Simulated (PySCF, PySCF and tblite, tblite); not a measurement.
# C6H7BrF+: a path driven as rotation about a bond, and NMR exchange, part 2 of 2

PySCF and tblite. Atoms count from 0. Earlier steps stand in the parts before.

### Step 9. The path in numbers

What the job is given:

```
{"job": {"smiles": "C=C(F)/C=C\\[CH+]CBr", "charge": 1, "mult": 1, "motion": "rotation", "what": "allyl or dienyl ion", "atoms": [4, 5], "drives": [{"terms": [["t", [3, 4, 5, 6], 0.25], ["t", [3, 4, 5, 12], 0.25], ["t", [11, 4, 5, 6], 0.25], ["t", [11, 4, 5, 12], 0.25]], "by": 180, "n": 12}], "study": "path", "level": {"kind": "nmr", "xc": "revPBE", "basis": "pcSseg-1"}, "fields": [90, 500, 700], "first": 5, "seed": 642, "kind": "path"}, "charge": 1, "multiplicity": 1}
C     -3.093170     0.514725     0.013729
C     -1.785061     0.238506     0.202903
F     -1.355683     0.027672     1.452043
C     -0.829985     0.166821    -0.848093
C      0.526440    -0.100885    -0.774078
C      1.238408    -0.412439     0.372980
C      2.688154    -0.628108     0.373005
Br     3.076103     1.236981     0.970072
H     -3.496442     0.692211    -0.967500
H     -3.766958     0.564449     0.854973
H     -1.243587     0.348839    -1.832053
H      1.073601    -0.074440    -1.709219
H      0.743692    -0.478800     1.334514
H      3.068440    -1.305665     1.133872
H      3.151636    -0.781878    -0.599063
```

Standard output:

```text
stationary points (kcal/mol above the start)
  n  kind          group   xTB      DFT    lowest mode
  0  minimum      C1       0.00     0.00      36.7
  1  saddle       C1      16.86    26.82    -110.1
  2  minimum      C1       4.84     5.87      44.0

GFN2-xTB energies: T/K, barrier G, reaction G (kcal/mol), k forward, k back (1/s)
 150.00    16.45     4.99   3.35e-12   6.24e-05
 200.00    16.59     5.03   3.12e-06      0.974
 250.00    16.74     5.07     0.0122        331
 298.15    16.89     5.12       2.59   1.46e+04
 350.00    17.06     5.17        163   2.74e+05
 400.00    17.22     5.22   3.24e+03   2.29e+06
 500.00    17.57     5.31   2.19e+05    4.6e+07

revPBE/pcSseg-1 + D3(BJ) energies: T/K, barrier G, reaction G (kcal/mol), k forward, k back (1/s)
 150.00    26.40     6.02   1.06e-26    6.2e-18
 200.00    26.54     6.06   4.15e-17   1.72e-10
 250.00    26.69     6.10   2.43e-11   5.22e-06
 298.15    26.84     6.14   1.31e-07     0.0042
 350.00    27.01     6.19   9.95e-05      0.734
 400.00    27.18     6.24     0.0118       30.5
 500.00    27.52     6.34       9.77   5.78e+03
```

Barriers by level (kcal/mol; entropies in cal/(mol K)). Zero-point and thermal terms come from xTB in every row. ΔG‡ leaves symmetry out; the rate counts one path; effective ΔG‡, where given, is the barrier that would give that rate by Eyring's equation alone:

| level | ΔE‡ | with zero-point | ΔH‡ | ΔS‡ | ΔG‡ (298 K) | ΔE of reaction | k at 298 K (1/s) | effective ΔG‡ |
| --- | --- | --- | --- | --- | --- | --- | --- | --- |
| GFN2-xTB | 16.86 | 16.15 | 15.63 | -4.2 | 16.89 | 4.84 | 2.6 | 16.89 |
| revPBE/pcSseg-1 + D3(BJ) | 26.82 | 26.10 | 25.58 | -4.2 | 26.84 | 5.87 | 1.3e-07 | 26.84 |

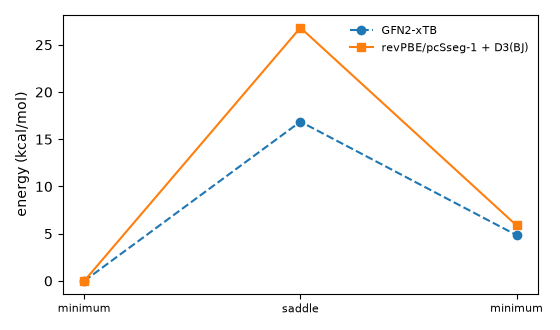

The xTB stationary points, at both levels.

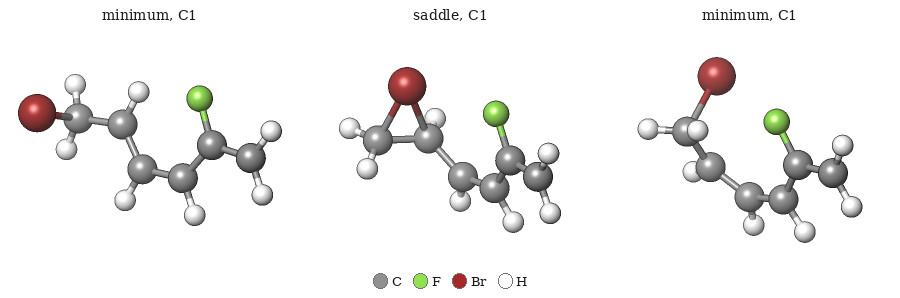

The stationary points in order.

Sites that the driver pairs across this motion, and where their lines would merge (no couplings; faster rotations or exchange between molecules can average them sooner):

| nucleus | sites: shielding (ppm) | proton frequency (MHz) | spread (Hz) | coalescence (K) | lines at 298 K |
| --- | --- | --- | --- | --- | --- |
| ¹³C | C5: 16.2; C5 (end): 21.7 | 700 | 979 | not given | – |
| ¹H | H12: 22.82; H12 (end): 24.16 | 700 | 933 | not given | – |
| ¹³C | C4: 49.3; C4 (end): 53.4 | 700 | 725 | not given | – |
| ¹³C | C1: 8.6; C1 (end): 11.4 | 700 | 491 | not given | – |
| ¹³C | C3: 12.1; C3 (end): 14.7 | 700 | 452 | not given | – |
| ¹⁹F | F2: 241.1; F2 (end): 241.8 | 700 | 420 | not given | – |
| ¹³C | C0: 26.8; C0 (end): 25.2 | 700 | 295 | not given | – |
| ¹H | H14: 27.00; H14 (end): 26.70 | 700 | 208 | not given | – |

A dash: the driver gave no coalescence for this row (it judged the minor form too scarce).

Rows that set an atom against itself at the end compare its shielding in the two forms.

### Step 10. Shieldings, start: revPBE/pcSseg-1 in acetone

What the job is given:

```
{"job": {"kind": "nmr", "xc": "revPBE", "basis": "pcSseg-1", "solvent": "acetone", "pop": false}, "charge": 1, "multiplicity": 1}
C     -3.093170     0.514725     0.013729
C     -1.785061     0.238506     0.202903
F     -1.355683     0.027672     1.452043
C     -0.829985     0.166821    -0.848093
C      0.526440    -0.100885    -0.774078
C      1.238408    -0.412439     0.372980
C      2.688154    -0.628108     0.373005
Br     3.076103     1.236981     0.970072
H     -3.496442     0.692211    -0.967500
H     -3.766958     0.564449     0.854973
H     -1.243587     0.348839    -1.832053
H      1.073601    -0.074440    -1.709219
H      0.743692    -0.478800     1.334514
H      3.068440    -1.305665     1.133872
H      3.151636    -0.781878    -0.599063
```

Standard output:

```text
coarse grid: 61016 points
cycle   1  E = -2905.9180404864  dE = -2.148e-01  |g| = 9.638e-01  |ddm| = 3.729e+00
cycle   2  E = -2905.7494932165  dE =  1.685e-01  |g| = 1.120e+00  |ddm| = 1.327e+00
cycle   3  E = -2905.9062867703  dE = -1.568e-01  |g| = 5.083e-01  |ddm| = 1.364e+00
cycle   4  E = -2905.9658968842  dE = -5.961e-02  |g| = 2.156e-01  |ddm| = 6.292e-01
cycle   5  E = -2905.9778075040  dE = -1.191e-02  |g| = 7.542e-02  |ddm| = 2.630e-01
cycle   6  E = -2905.9793040261  dE = -1.497e-03  |g| = 1.707e-02  |ddm| = 7.208e-02
cycle   7  E = -2905.9793397546  dE = -3.573e-05  |g| = 7.990e-03  |ddm| = 2.514e-02
cycle   8  E = -2905.9793587575  dE = -1.900e-05  |g| = 2.876e-03  |ddm| = 1.120e-02
cycle   9  E = -2905.9793609720  dE = -2.214e-06  |g| = 6.028e-04  |ddm| = 2.464e-03
final grid: 129536 points
cycle  10  E = -2905.9794128390  dE =  2.315e-07  |g| = 1.219e-03  |ddm| = 3.441e-03
cycle  11  E = -2905.9794110660  dE =  1.773e-06  |g| = 2.813e-03  |ddm| = 3.276e-03
cycle  12  E = -2905.9794132265  dE = -2.161e-06  |g| = 3.169e-04  |ddm| = 2.291e-03
cycle  13  E = -2905.9794132584  dE = -3.191e-08  |g| = 7.496e-05  |ddm| = 4.225e-04
cycle  14  E = -2905.9794132593  dE = -8.858e-10  |g| = 3.456e-05  |ddm| = 9.457e-05
cycle  15  E = -2905.9794132597  dE = -3.738e-10  |g| = 4.115e-06  |ddm| = 3.513e-05
converged SCF energy = -2905.9794132597

GIAO shielding tensors (ppm)
atom      isotropic    diamagn.    paramagn.     s11        s22        s33       span
  0 C       26.900     253.455    -226.555    -65.936     -4.404    151.040    216.976
  1 C        8.179     248.491    -240.312    -72.565     29.043     68.060    140.625
  2 F      247.730     477.852    -230.123    140.176    234.580    368.432    228.256
  3 C        7.963     256.007    -248.044    -93.890    -25.078    142.855    236.745
  4 C       47.458     252.804    -205.346    -38.646     30.905    150.116    188.762
  5 C        9.023     252.679    -243.656    -94.843    -33.848    155.760    250.603
  6 C      127.244     249.482    -122.238    102.813    119.182    159.736     56.923
  7 Br    1663.841    3121.901   -1458.059    723.158   1682.545   2585.821   1862.663
  8 H       24.268      28.324      -4.057     20.598     24.346     27.859      7.262
  9 H       24.104      26.962      -2.858     20.507     23.904     27.901      7.394
 10 H       23.360      31.513      -8.152     20.535     21.905     27.641      7.106
 11 H       24.383      31.118      -6.735     21.579     22.255     29.315      7.736
 12 H       22.565      31.806      -9.241     17.412     21.192     29.089     11.677
 13 H       26.448      26.608      -0.161     21.891     23.721     33.731     11.840
 14 H       26.744      27.808      -1.064     22.507     23.931     33.792     11.285
```

It took 26 s on 1 thread of Intel Xeon Platinum 8488C, shared host; peak memory 0.92 GiB.

In short: HOMO -7.39 eV, LUMO -5.40 eV.

### Step 11. Single-point energy, saddle of leg 1: revPBE/pcSseg-1 in acetone

What the job is given:

```
{"job": {"kind": "sp", "xc": "revPBE", "basis": "pcSseg-1", "solvent": "acetone", "pop": false}, "charge": 1, "multiplicity": 1}
C     -2.739026     1.153133    -0.041664
C     -1.625331     0.465327     0.187277
F     -1.167937     0.350466     1.457769
C     -0.850606    -0.236803    -0.813713
C      0.342272    -0.826751    -0.710229
C      1.405646    -0.925750     0.279725
C      2.536172     0.021932     0.345384
Br     1.539687     0.249101     2.014117
H     -3.139654     1.255332    -1.032544
H     -3.263851     1.632913     0.765838
H     -1.365415    -0.325726    -1.760156
H      0.679287    -1.428664    -1.556931
H      1.620260    -1.943183     0.608780
H      3.537566    -0.357440     0.526893
H      2.490931     0.916112    -0.270548
```

Standard output:

```text
coarse grid: 61016 points
cycle   1  E = -2905.8386722410  dE = -4.696e-02  |g| = 1.062e+00  |ddm| = 3.832e+00
cycle   2  E = -2905.4553131644  dE =  3.834e-01  |g| = 1.447e+00  |ddm| = 2.347e+00
cycle   3  E = -2905.8823670584  dE = -4.271e-01  |g| = 4.533e-01  |ddm| = 2.187e+00
cycle   4  E = -2905.9252755268  dE = -4.291e-02  |g| = 2.303e-01  |ddm| = 5.283e-01
cycle   5  E = -2905.9352180079  dE = -9.942e-03  |g| = 1.159e-01  |ddm| = 3.214e-01
cycle   6  E = -2905.9388491929  dE = -3.631e-03  |g| = 3.584e-02  |ddm| = 1.180e-01
cycle   7  E = -2905.9391697612  dE = -3.206e-04  |g| = 6.078e-03  |ddm| = 3.450e-02
cycle   8  E = -2905.9391765324  dE = -6.771e-06  |g| = 4.478e-03  |ddm| = 1.047e-02
cycle   9  E = -2905.9391811794  dE = -4.647e-06  |g| = 4.960e-04  |ddm| = 3.874e-03
final grid: 129536 points
cycle  10  E = -2905.9391900111  dE =  6.077e-08  |g| = 9.120e-04  |ddm| = 2.992e-03
cycle  11  E = -2905.9391891256  dE =  8.855e-07  |g| = 2.083e-03  |ddm| = 2.546e-03
cycle  12  E = -2905.9391901953  dE = -1.070e-06  |g| = 2.404e-04  |ddm| = 1.830e-03
cycle  13  E = -2905.9391902111  dE = -1.578e-08  |g| = 5.691e-05  |ddm| = 2.608e-04
cycle  14  E = -2905.9391902119  dE = -8.245e-10  |g| = 2.384e-05  |ddm| = 6.979e-05
converged SCF energy = -2905.9391902119
```

Run time: 14 s. Hardware: 1 thread of Intel Xeon Platinum 8488C, shared host; peak memory 0.81 GiB.

This run: HOMO -6.47 eV, LUMO -4.02 eV.

### Step 12. Shieldings, end: revPBE/pcSseg-1 in acetone

What the job is given:

```
{"job": {"kind": "nmr", "xc": "revPBE", "basis": "pcSseg-1", "solvent": "acetone", "pop": false}, "charge": 1, "multiplicity": 1}
C     -2.507069     1.294074    -0.158470
C     -1.332665     0.659388     0.039620
F     -0.602853     1.001739     1.107779
C     -0.837825    -0.368056    -0.809911
C      0.312850    -1.134275    -0.745173
C      1.519836    -0.986244    -0.079831
C      2.075928     0.169996     0.633745
Br     1.703741    -0.629116     2.420411
H     -3.143392     1.058757    -0.992802
H     -2.832555     2.063724     0.523812
H     -1.535377    -0.634847    -1.595001
H      0.274097    -2.025125    -1.365883
H      2.190481    -1.837736    -0.134062
H      3.154562     0.281791     0.543301
H      1.555878     1.118567     0.550367
```

Standard output:

```text
coarse grid: 61016 points
cycle   1  E = -2905.9076488514  dE = -2.026e-01  |g| = 9.649e-01  |ddm| = 3.753e+00
cycle   2  E = -2905.7445979902  dE =  1.631e-01  |g| = 1.112e+00  |ddm| = 1.356e+00
cycle   3  E = -2905.8969800740  dE = -1.524e-01  |g| = 5.011e-01  |ddm| = 1.391e+00
cycle   4  E = -2905.9538728670  dE = -5.689e-02  |g| = 2.269e-01  |ddm| = 6.519e-01
cycle   5  E = -2905.9675464581  dE = -1.367e-02  |g| = 7.322e-02  |ddm| = 2.786e-01
cycle   6  E = -2905.9689280218  dE = -1.382e-03  |g| = 1.643e-02  |ddm| = 7.005e-02
cycle   7  E = -2905.9689571820  dE = -2.916e-05  |g| = 8.191e-03  |ddm| = 2.311e-02
cycle   8  E = -2905.9689766739  dE = -1.949e-05  |g| = 2.977e-03  |ddm| = 1.136e-02
cycle   9  E = -2905.9689790930  dE = -2.419e-06  |g| = 6.081e-04  |ddm| = 2.606e-03
final grid: 129536 points
cycle  10  E = -2905.9690266195  dE =  1.987e-07  |g| = 1.249e-03  |ddm| = 5.092e-03
cycle  11  E = -2905.9690248740  dE =  1.746e-06  |g| = 2.806e-03  |ddm| = 3.309e-03
cycle  12  E = -2905.9690270197  dE = -2.146e-06  |g| = 3.513e-04  |ddm| = 2.298e-03
cycle  13  E = -2905.9690270577  dE = -3.792e-08  |g| = 7.538e-05  |ddm| = 4.372e-04
cycle  14  E = -2905.9690270584  dE = -7.867e-10  |g| = 3.559e-05  |ddm| = 1.008e-04
cycle  15  E = -2905.9690270588  dE = -3.947e-10  |g| = 5.760e-06  |ddm| = 3.974e-05
converged SCF energy = -2905.9690270588

GIAO shielding tensors (ppm)
atom      isotropic    diamagn.    paramagn.     s11        s22        s33       span
  0 C       24.624     254.500    -229.876    -68.492     -8.887    151.251    219.742
  1 C       10.947     247.599    -236.652    -70.114     31.173     71.782    141.896
  2 F      246.795     478.322    -231.527    145.748    239.378    355.259    209.511
  3 C       10.338     258.301    -247.963    -83.975    -25.460    140.450    224.425
  4 C       52.050     251.894    -199.844    -40.581     44.074    152.658    193.239
  5 C       14.379     254.832    -240.453    -88.827    -22.098    154.062    242.888
  6 C      127.489     249.860    -122.371     97.402    120.697    164.368     66.966
  7 Br    1573.826    3122.794   -1548.968    483.169   1761.671   2476.639   1993.470
  8 H       24.266      28.451      -4.185     20.648     24.282     27.868      7.219
  9 H       24.053      27.790      -3.737     20.120     23.726     28.315      8.195
 10 H       23.641      30.610      -6.969     21.348     22.004     27.571      6.223
 11 H       24.230      28.413      -4.183     21.268     24.325     27.098      5.830
 12 H       23.765      28.327      -4.562     19.134     23.056     29.105      9.971
 13 H       26.457      26.649      -0.192     21.582     23.656     34.132     12.550
 14 H       26.535      30.292      -3.757     22.332     25.492     31.782      9.451
```

Wall time 26 s (1 thread of Intel Xeon Platinum 8488C, shared host); peak memory 0.87 GiB.

This run: HOMO -7.34 eV, LUMO -5.44 eV.

### Step 13. Second level: revPBE/pcSseg-1 + D3(BJ), IEF-PCM acetone

What the job is given:

```
{"job": {"smiles": "C=C(F)/C=C\\[CH+]CBr", "charge": 1, "mult": 1, "motion": "rotation", "what": "allyl or dienyl ion", "atoms": [4, 5], "drives": [{"terms": [["t", [3, 4, 5, 6], 0.25], ["t", [3, 4, 5, 12], 0.25], ["t", [11, 4, 5, 6], 0.25], ["t", [11, 4, 5, 12], 0.25]], "by": 180, "n": 12}], "study": "path", "level": {"kind": "nmr", "xc": "revPBE", "basis": "pcSseg-1", "wide": true, "solvent": "acetone"}, "fields": [90, 500, 700], "first": 5, "seed": 642, "kind": "pathvar"}, "charge": 1, "multiplicity": 1}
C     -3.093170     0.514725     0.013729
C     -1.785061     0.238506     0.202903
F     -1.355683     0.027672     1.452043
C     -0.829985     0.166821    -0.848093
C      0.526440    -0.100885    -0.774078
C      1.238408    -0.412439     0.372980
C      2.688154    -0.628108     0.373005
Br     3.076103     1.236981     0.970072
H     -3.496442     0.692211    -0.967500
H     -3.766958     0.564449     0.854973
H     -1.243587     0.348839    -1.832053
H      1.073601    -0.074440    -1.709219
H      0.743692    -0.478800     1.334514
H      3.068440    -1.305665     1.133872
H      3.151636    -0.781878    -0.599063
```

Standard output:

```text
stationary points (kcal/mol above the start)
  n  kind          group   xTB      DFT    lowest mode
  0  minimum      C1       0.00     0.00      36.7
  1  saddle       C1      16.86    24.51    -110.1
  2  minimum      C1       4.84     5.57      44.0

GFN2-xTB energies: T/K, barrier G, reaction G (kcal/mol), k forward, k back (1/s)
 150.00    16.45     4.99   3.35e-12   6.24e-05
 200.00    16.59     5.03   3.12e-06      0.974
 250.00    16.74     5.07     0.0122        331
 298.15    16.89     5.12       2.59   1.46e+04
 350.00    17.06     5.17        163   2.74e+05
 400.00    17.22     5.22   3.24e+03   2.29e+06
 500.00    17.57     5.31   2.19e+05    4.6e+07

revPBE/pcSseg-1 + D3(BJ) energies: T/K, barrier G, reaction G (kcal/mol), k forward, k back (1/s)
 150.00    26.40     6.02   1.06e-26    6.2e-18
 200.00    26.54     6.06   4.15e-17   1.72e-10
 250.00    26.69     6.10   2.43e-11   5.22e-06
 298.15    26.84     6.14   1.31e-07     0.0042
 350.00    27.01     6.19   9.95e-05      0.734
 400.00    27.18     6.24     0.0118       30.5
 500.00    27.52     6.34       9.77   5.78e+03

revPBE/pcSseg-1 + D3(BJ), IEF-PCM acetone energies: T/K, barrier G, reaction G (kcal/mol), k forward, k back (1/s)
 150.00    24.10     5.72   2.43e-23   5.17e-15
 200.00    24.23     5.75   1.38e-14   2.67e-08
 250.00    24.38     5.80   2.52e-09   0.000295
 298.15    24.53     5.84   6.45e-06      0.124
 350.00    24.70     5.89    0.00274       13.1
 400.00    24.87     5.94      0.215        379
 500.00    25.21     6.04       99.6   4.35e+04
```

Barriers by level (kcal/mol; entropies in cal/(mol K)). Zero-point and thermal terms come from xTB in every row. ΔG‡ leaves symmetry out; the rate counts one path; effective ΔG‡, where given, is the barrier that would give that rate by Eyring's equation alone:

| level | ΔE‡ | with zero-point | ΔH‡ | ΔS‡ | ΔG‡ (298 K) | ΔE of reaction | k at 298 K (1/s) | effective ΔG‡ |
| --- | --- | --- | --- | --- | --- | --- | --- | --- |
| GFN2-xTB | 16.86 | 16.15 | 15.63 | -4.2 | 16.89 | 4.84 | 2.6 | 16.89 |
| revPBE/pcSseg-1 + D3(BJ) | 26.82 | 26.10 | 25.58 | -4.2 | 26.84 | 5.87 | 1.3e-07 | 26.84 |
| revPBE/pcSseg-1 + D3(BJ), IEF-PCM acetone | 24.51 | 23.80 | 23.28 | -4.2 | 24.53 | 5.57 | 6.5e-06 | 24.53 |

### Step 14. Results

What follows sums up all 2 parts.

| quantity | value |
| --- | --- |
| barrier (revPBE/pcSseg-1 + D3(BJ)) | ΔE‡ 26.8, ΔG‡(298 K) 26.8 kcal/mol |
| barrier (GFN2-xTB) | ΔE‡ 16.9 kcal/mol |
| rate at 298 K | 1.3e-07 s⁻¹ |
| end of the path | 5.9 kcal/mol from the start |

What this shows: DFT puts the top 26.8 kcal/mol above the start (xTB: 16.9); the rate from the DFT barrier is 1.3e-07 s⁻¹ at 298 K. An error of 1.4 kcal/mol changes that rate tenfold. revPBE/pcSseg-1 + D3(BJ), IEF-PCM acetone moves the barrier from 26.8 to 24.5 kcal/mol.
